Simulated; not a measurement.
**HfS2F: geometry relaxation (part 1 of 4)**

- system: HfS2F (slab, 4 atoms in the cell)
- method: DFT PBE+D3(BJ), scalar-relativistic, plane waves, PAW, PAW set soft_1, spin-polarised

The input holds or restrains some coordinates. Forces given for the steps count only the free coordinates. Figures and captions count atoms from 1; the log counts them from 0 in places.

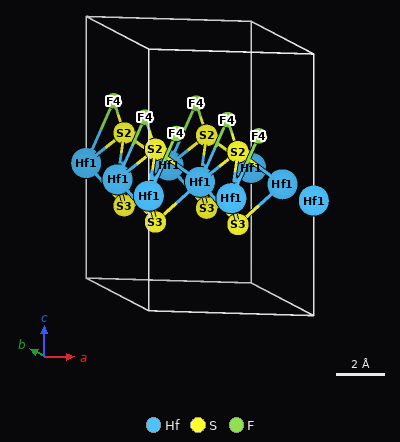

*The starting structure (ball-and-stick view of the 2 × 2 repeat of the cell, with the vacuum cut short, seen slightly off an axis; atoms are numbered from 1 in the order of the input). An atom can appear more than once, as a periodic image.*

**The input**
```yaml
crystal:
  lattice:
    - [3.5128937073, 0.0, 0.0]
    - [-1.7564468537, 3.0422551913, 0.0]
    - [0.0, 0.0, 18.6400032732]
  atoms:
    - { symbol: Hf, position: [0.0, 0.0, 0.2988197778] }
    - { symbol: S, position: [0.3333333333, 0.6666666667, 0.3830473186] }
    - { symbol: S, position: [0.3333333333, 0.6666666667, 0.214592237] }
    - { symbol: F, position: [0.3333333333, 1.0, 0.4449508797], spin: 1.0 }
basis:
  ecutwfc: 420
kpoints:
  mp_grid: { grid: [9, 9, 1] }
hamiltonian:
  xc: pbe
  pseudopotentials: { kind: paw, paw: { folder: soft_1 } }
  dispersion: d3bj
scf:
  occupations: { method: gaussian, width: 0.05 }
output:
  forces: true
  eigenvalues: true
  populations: true
  write_density: true
  write_potential: true
  elf: true
  volumetric_format: npy
magnetization:
  spin_polarized: true
relax:
  adjacent_minimum: "off"
  f_tol: 0.025
  max_steps: 16
  constraints: [{ sites: [0, 1, 2] }, { sites: [3], fix: xy }]
efield:
  axis: 3
  dipole_correction: true
  ramp_width: 0.04
```

Run on 1 thread of Arm Neoverse V1, 24 GiB of memory available, shared host.

Launched with:
```bash
dft run input.yaml --threads 1 --pin off --max-ram 3072MiB --backend cpu --events-out ev --progress --plain --runs-dir out
```

**Output**
```
Engine: dft, aarch64-unknown-linux-gnu
Pseudopotentials: kind: paw
Pseudopotential: Hf, paw, valence charge 26, recommended cutoff 420 eV (normal), [file]
Pseudopotential: S, paw, valence charge 6, recommended cutoff 420 eV (normal), [file]
Pseudopotential: F, paw, valence charge 7, recommended cutoff 420 eV (normal), [file]
Functional definition: PBE
  parameter kappa = 0.804
  parameter beta = 0.06672455060314922
  exchange = pbe_x(kappa = kappa, mu = beta*pi^2/3)
  correlation = pbe_c(beta = beta)
Crystal: 4 atoms, lattice volume = 199.208 Å³
Basis set: ecut = 420 eV, 3873 PW (Γ), exchange–correlation on 48×48×250 points (8 copies of the dense FFT grid, shifted against one another)
Bands: 28, of which v1, the nominal top of the filled ones, is band 23 counted from 1 (22 counted from 0)
Symmetry: 1 space group operations
k-points: 41 of 81 (time reversal used)
Non-local potential: Hf, projectors of the file, l = 0: 3, l = 1: 2, l = 2: 2, l = 3: 3
Non-local potential: S, projectors of the file, l = 0: 2, l = 1: 2, l = 2: 1
Non-local potential: F, projectors of the file, l = 0: 2, l = 1: 2, l = 2: 1
PAW form: soft (Blöchl's): semilocal exchange-correlation on the pseudo side does not see the compensation charge
PAW one-centre angular grid: Hf, 590 points (default); XC on 64 Gauss nodes
PAW one-centre angular grid: S, 110 points (default); XC on 64 Gauss nodes
PAW one-centre angular grid: F, 110 points (default); XC on 64 Gauss nodes
Initial density: superposition of atomic densities (neutral atoms: chi_scale 0, normalization atom)
Starting moments: Σ|m| = 1 μB on 1 of 4 sites
Initial wavefunctions: pseudopotential atomic-orbital guess
Functional: x = pbe(κ = 0.804, μ = 0.2195149727645171), c = pbe(β = 0.06672455060314922)
```
